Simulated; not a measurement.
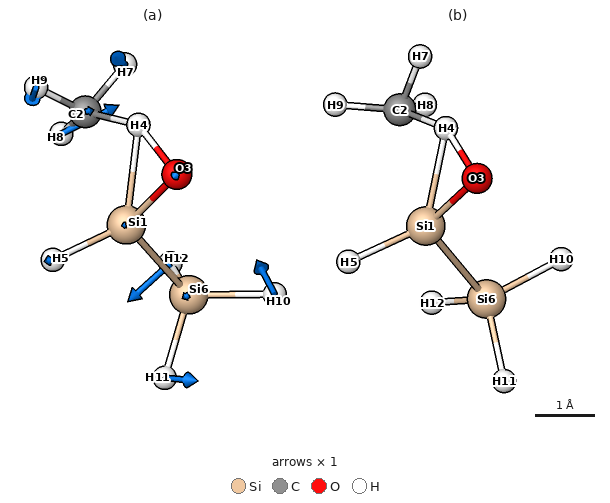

The structure of CH8OSi2 before (left) and after (right) a constrained relaxation, at one scale. The blue arrows give the displacements, at their true length.

The picture is a ball-and-stick view, seen from a free direction.

The reaction that was planned forms C2–H4 and breaks Si1–C2, O3–H4 (atoms numbered from 1 in input order).

Computed with RKS PBE0-D4/def2-SVP. Settings: held fixed: the distance between atoms 2 (C) and 4 (H), the distance between atoms 1 (Si) and 2 (C), the distance between atoms 3 (O) and 4 (H), counting from 1; force threshold 0.08 eV/Å; at most 120 steps.

Q: Summarise the run.

A: The optimiser took 18 steps. The atom that moves furthest after the best rigid fit is H8 (1.12 Å). By element the largest moves are H 1.12 Å, C 0.17 Å, O 0.15 Å, Si 0.15 Å. Among the contacts that change: Si1–O3 1.578 → 1.629 Å, Si1–Si6 2.298 → 2.349 Å, Si1–H5 1.468 → 1.498 Å, Si6–H10 1.465 → 1.494 Å. Bond angles that change, for instance: H4–C2–H9 99.9° → 126.8°, H4–C2–H8 146.3° → 122.3°, H4–C2–H7 85.6° → 67.2°. Among other motions, groups turn about Si1–Si6 by about 40°. The run took of the order of 80 core-seconds on a shared host.
